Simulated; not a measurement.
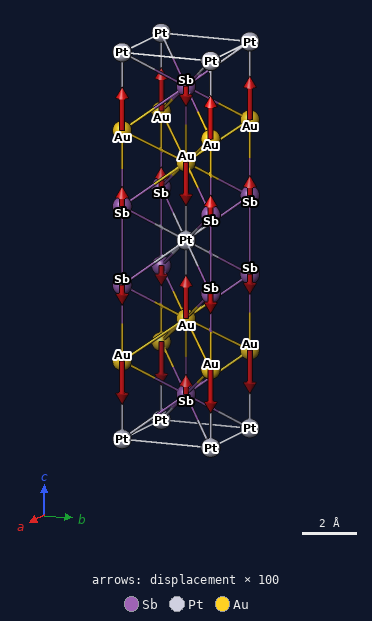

This is a relaxation of crystalline Sb$_{2}$PtAu$_{2}$ (built on the K2NiO2-139 type type). The starting structure is drawn; red arrows show the displacements (the part carried along by the change of the cell is left out), 100 times their true length.

A ball-and-stick model of the conventional cell (2 times the calculation's cell), seen slightly off an axis. Lengths and directions refer to the drawn axes.

Method: DFT, r2SCAN+rVV10, plane waves, PAW. Set-up: plane-wave cutoff 500 eV; k-point mesh 10 × 10 × 10; occupations fermi dirac; smearing width 0.03 eV; no spin polarisation; cell and atoms relaxed; force threshold 0.01 eV/Å; at most 120 steps.

Which element moves most?

Answer. Gold: up to 0.017 Å, against 0.008 Å for antimony.

What did the optimiser do to the structure, and how much energy did it gain?

Answer. The largest moves relative to the cell, 0.017 Å, are those of Au atoms. By element the largest moves are Au 0.017 Å, Sb 0.008 Å. Pt stays in place. The drawn cell changes as follows: a = b 3.620 → 3.683 Å (+1.7 %), c 14.821 → 14.514 Å (−2.1 %); the volume changes by +1.4 %. Near-neighbour distances that change, for instance: Au–Pt 2.994 → 2.915 Å, Au–Sb 2.910 → 2.858 Å, Sb–Sb 3.014 → 2.968 Å, Au–Au 2.929 → 2.970 Å. The space group stays I4/mmm (No. 139). The energy falls by 4.8 meV per atom in 4 accepted moves (6 points after the start). The largest force component goes from 0.084 to 0.0025 eV/Å. Pressure: 1.43 GPa at the start and 0.01 GPa at the end. The line search rejected the trial step at point 1 of the run. The SCF was repeated once at an unchanged geometry on a basis and grid sized afresh for the cell, which shifted the energy by 0.1 meV per atom at most.

Run time: the r2SCAN+rVV10 relaxation behind this (5 atoms in its input) took 4 min (wall time) on 2 threads of Arm Neoverse V1, with a peak memory of 0.98 GiB. Command: `dft run input.yaml --threads 2 --pin off --max-ram 2211MiB --backend cpu --events-out ev --progress --plain --runs-dir out`. The host was shared with other jobs. The program was a development build.
